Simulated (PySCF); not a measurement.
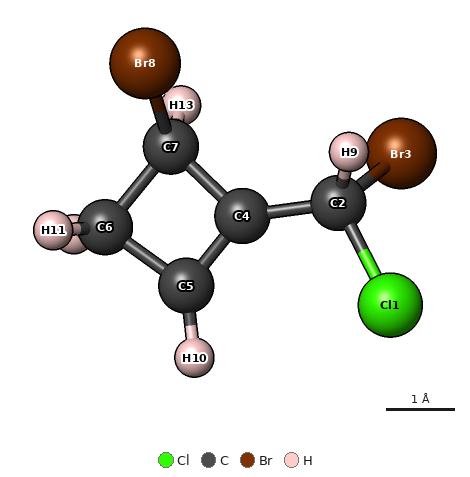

Fig. 1: The structure as given in the input (ball-and-stick view, seen on its broad side; atoms are numbered from 1 in the order of the input). Bond lengths as drawn: Br–C 1.95 to 1.99 Å, C–C 1.34 to 1.55 Å, C–Cl 1.77 Å and C–H 1.07 to 1.09 Å.

**Excited-state calculation of C5H5Br2Cl**

C5H5Br2Cl, computed with TDDFT CAM-B3LYP/def2-SVPD, vertical, gas phase, core orbitals frozen in the response (PySCF 2.14.0).

The geometry comes from this level: GFN2-xTB. It belongs to a series of runs on one base structure; here: H on C replaced by Br.

**Output**
```
coarse grid: 59240 points
cycle   1  E = -5801.1806652107  dE = -8.329e-01  |g| = 5.207e-01  |ddm| = 6.654e+00
cycle   2  E = -5801.1406407491  dE =  4.002e-02  |g| = 6.927e-01  |ddm| = 2.880e+00
cycle   3  E = -5801.2582427286  dE = -1.176e-01  |g| = 8.052e-02  |ddm| = 1.539e+00
cycle   4  E = -5801.2593151267  dE = -1.072e-03  |g| = 4.214e-02  |ddm| = 2.175e-01
cycle   5  E = -5801.2597412601  dE = -4.261e-04  |g| = 1.127e-02  |ddm| = 8.812e-02
cycle   6  E = -5801.2597696433  dE = -2.838e-05  |g| = 2.095e-03  |ddm| = 2.725e-02
cycle   7  E = -5801.2597711343  dE = -1.491e-06  |g| = 1.005e-03  |ddm| = 7.832e-03
final grid: 120800 points
cycle   8  E = -5801.2597092660  dE = -1.061e-07  |g| = 1.041e-03  |ddm| = 1.085e-02
cycle   9  E = -5801.2597092098  dE =  5.624e-08  |g| = 1.194e-03  |ddm| = 4.466e-03
cycle  10  E = -5801.2597095483  dE = -3.385e-07  |g| = 6.352e-05  |ddm| = 2.423e-03
cycle  11  E = -5801.2597095496  dE = -1.280e-09  |g| = 3.183e-05  |ddm| = 1.892e-04
cycle  12  E = -5801.2597095500  dE = -4.184e-10  |g| = 1.188e-05  |ddm| = 1.515e-04
```

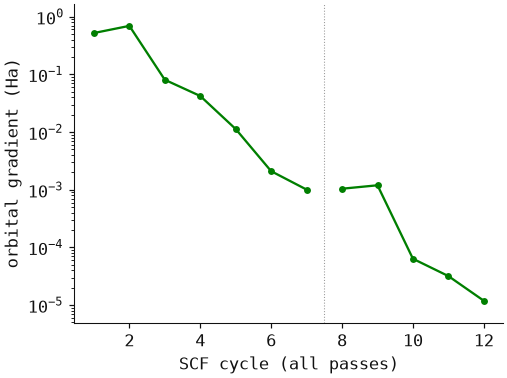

Fig. 2: Convergence of the self-consistent field: orbital gradient against the SCF cycle. The dotted line marks the change from a coarse to the final integration grid. The first 7 cycles use a coarse grid, the final grid takes over at cycle 8, and the field converges after 12 cycles in all.

```
converged SCF energy = -5801.2597095500

Static polarisability (au): isotropic 114.868, principal 99.307 119.124 126.175

Singlet excitations
state   eV       nm        f      main configurations
  1   5.3103    233.5   0.02546   H-4->L 0.48, H->L 0.37
  2   5.3931    229.9   0.00437   H-3->L 0.67, H-2->L 0.17
  3   5.8878    210.6   0.06105   H->L 0.33, H->L+1 0.16, H-2->L+1 0.14
  4   5.9647    207.9   0.00412   H-1->L+1 0.50, H-1->L 0.28
  5   6.0677    204.3   0.14318   H-4->L 0.24, H->L 0.21, H->L+1 0.14
  6   6.4225    193.0   0.00887   H-2->L 0.40, H->L+1 0.16, H-6->L 0.11
  7   6.5527    189.2   0.00110   H-1->L 0.55, H-1->L+1 0.22
  8   6.6892    185.3   0.07971   H->L+1 0.39, H-2->L+1 0.33, H-6->L 0.09

Triplet excitations (Tamm-Dancoff, eV): 3.8852 4.7534 4.8053
```

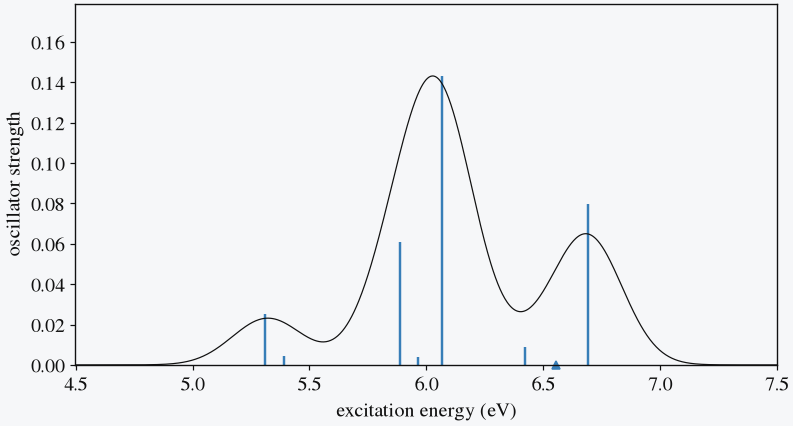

Fig. 3: Computed excitations as sticks (degenerate states added up, dark ones marked on the axis), with a Gaussian envelope of 0.35 eV full width at half maximum, scaled to the tallest. Of the 8 states the lowest lies at 5.31 eV (f = 0.025); the strongest line is at 6.07 eV, or 204 nm (f = 0.143).

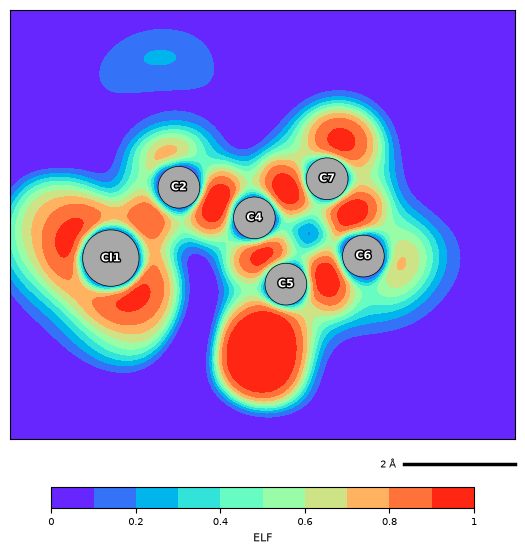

Fig. 4: ELF on the plane of atoms Cl1, C2 and C4. Grey discs, where drawn, cover atomic cores. The section cuts through Cl and C sites. C–C (1.34 Å): the ELF peaks at about 0.90 between the atoms; a multiple bond by its length, whose ELF region spreads away from the axis.

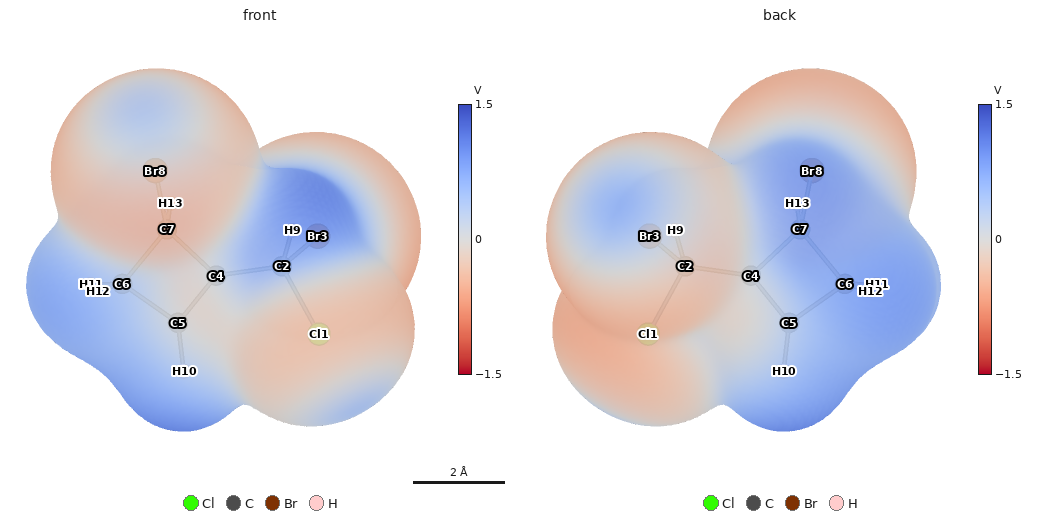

Fig. 5: The molecular electrostatic potential painted on the density surface at 0.001 e/bohr³, seen face on and from behind; red is negative and blue positive.

This output came from the following input.

**Input**
```
{"job": {"kind": "uv", "xc": "CAM-B3LYP", "basis": "def2-SVPD", "nstates": 8, "ntriplets": 3}, "charge": 0, "multiplicity": 1}
Cl     1.889499    -1.881844     1.553778
C      1.701685    -0.498586     0.460018
Br     2.678245    -0.832077    -1.245594
C      0.288772    -0.230930     0.156717
C     -0.883455    -0.846665     0.338047
C     -1.689306     0.254302    -0.295839
C     -0.325939     0.939063    -0.559543
Br    -0.068705     2.670414     0.307526
H      2.207669     0.365691     0.897098
H     -1.172479    -1.784465     0.772005
H     -2.337645     0.797445     0.389380
H     -2.249681    -0.018710    -1.188462
H     -0.043049     1.066848    -1.602857
```

The first line tells a small driver script what to run in PySCF; the rest is the geometry in Å.

Command:
```bash
OMP_NUM_THREADS=1 python <driver script> task.json out
```

**Key numbers**

| quantity | value |
| --- | --- |
| outcome | converged |
| total energy | −5801.259710 hartree |
| HOMO | −9.14 eV |
| LUMO | −0.63 eV |
| dipole moment | 2.03 D |
| mean polarisability | 114.87 a.u. |
| lowest singlet excitation | 5.31 eV |
| hardware | 1 CPU thread, shared host |
| wall time | 95 s |
| peak memory | 1.2 GiB |

**Notes**

Spin–orbit coupling is left out, which matters for the heavy atoms.

Hardware used: one thread of Arm Neoverse V1. The machine was shared with other jobs.
